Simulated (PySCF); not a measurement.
## Frequency calculation of CuO$_{2}$

The run: frequency calculation of CuO$_{2}$, multiplicity 2. Method and program: UKS-based PBE0, Cu def2-TZVP, O def2-TZVP; non-relativistic Hamiltonian; density fitting (PySCF 2.14.0).

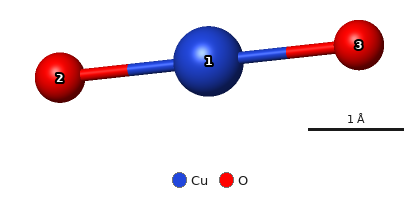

Fig. 1: The structure (ball-and-stick view, seen at a tilt; atoms are numbered from 1 in the order of the input). Sticks mark near contacts. Bond lengths as drawn: Cu–O 1.71 to 1.73 Å.

Key numbers

- outcome: converged
- total energy: −1790.463913 hartree
- ⟨S²⟩: 1.722
- zero-point energy: 0.003677 hartree
- dipole moment: 0.84 D
- wavenumbers, lowest and highest: 122 and 727 cm⁻¹
- hardware: 4 threads of Arm Neoverse V1, 112 GiB of memory available, shared host
- wall time: 38 s (CPU time 2.1 min)
- peak memory: 0.99 GiB

Notes

Checks after the run noted: the SCF density has lower symmetry than the nuclear frame; spin contamination. ⟨S²⟩ is 1.72 against 0.75 for a pure state: the solution is spin-contaminated.

The input
```python
from pyscf import gto, scf, dft
mol = gto.M(atom='''
Cu     0.003718     0.000000    -0.000000
O      1.713735     0.000000    -0.000003
O     -1.728362    -0.000000     0.000003''',
    basis={'Cu': 'def2-TZVP', 'O': 'def2-TZVP'},
    charge=0, spin=1)
mf = dft.UKS(mol, xc='PBE0')
mf.grids.atom_grid = (75, 302)
aux = {'Cu': 'def2-universal-JKFIT', 'O': 'def2-universal-JKFIT'}
mf = mf.density_fit(auxbasis=aux)
mf.conv_tol = 1e-09
mf.diis_space = 10
mf.max_cycle = 60
mf.verbose = 4
mf.kernel()
```

The script is an equivalent of the set-up of the self-consistent field. The run itself was carried out by a driver, which started from the orbitals of the step before it where there was one and computed the further properties.

Command:
```bash
OMP_NUM_THREADS=4 python axn.py task.json out
```

Log
```
init E= -1790.46391254908
  alpha nocc = 23  HOMO = -0.331468066038542  LUMO = -0.175128285989152
  beta  nocc = 22  HOMO = -0.32204814630057  LUMO = -0.190888803400478
  HOMO = -0.322048146301  LUMO = -0.1908888034  gap/eV = 3.56903
cycle= 1 E= -1790.46391254888  delta_E= 1.99e-10  |g|= 3.11e-05  |ddm|= 1.3e-05
  alpha nocc = 23  HOMO = -0.331462319654959  LUMO = -0.175131654376493
  beta  nocc = 22  HOMO = -0.322047685302679  LUMO = -0.190884220451053
  HOMO = -0.322047685303  LUMO = -0.190884220451  gap/eV = 3.56914
cycle= 2 E= -1790.46391254513  delta_E= 3.75e-09  |g|= 0.000139  |ddm|= 5.51e-05
  alpha nocc = 23  HOMO = -0.331466402989503  LUMO = -0.175129484506319
  beta  nocc = 22  HOMO = -0.322047875794389  LUMO = -0.190888167510112
  HOMO = -0.322047875794  LUMO = -0.19088816751  gap/eV = 3.56904
cycle= 3 E= -1790.46391254908  delta_E= -3.95e-09  |g|= 3.85e-06  |ddm|= 4.38e-05
  alpha nocc = 23  HOMO = -0.33146688797928  LUMO = -0.175129067876904
  beta  nocc = 22  HOMO = -0.322047978789628  LUMO = -0.190888033895337
  HOMO = -0.32204797879  LUMO = -0.190888033895  gap/eV = 3.56904
cycle= 4 E= -1790.46391254908  delta_E= -5.91e-12  |g|= 1.36e-07  |ddm|= 2.32e-06
  alpha nocc = 23  HOMO = -0.331466905401194  LUMO = -0.175129067487563
  beta  nocc = 22  HOMO = -0.322047957022772  LUMO = -0.190888024995328
  HOMO = -0.322047957023  LUMO = -0.190888024995  gap/eV = 3.56904
Extra cycle  E= -1790.46391254908  delta_E= 3.41e-12  |g|= 2.88e-07  |ddm|= 2.6e-07
converged SCF energy = -1790.46391254908  <S^2> = 1.722411  2S+1 = 2.808851
```

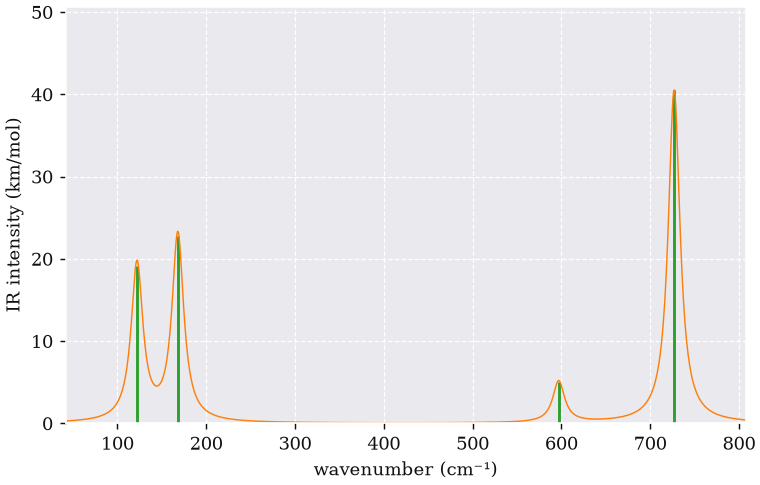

Fig. 2: Harmonic infrared spectrum, unscaled: sticks (degenerate modes added up, dark ones marked on the axis) with a Lorentzian envelope of 16 cm⁻¹ full width, scaled to the tallest stick. 4 modes from 122 to 727 cm⁻¹, none imaginary. The strongest line is at 727 cm⁻¹ (41 km/mol). All modes, in cm⁻¹ (km/mol): 122 (19.2), 168 (23), 597 (5.0), 727 (41). The two bends of a linear molecule should be equal; they aren't, because the electronic state found breaks the axial symmetry.
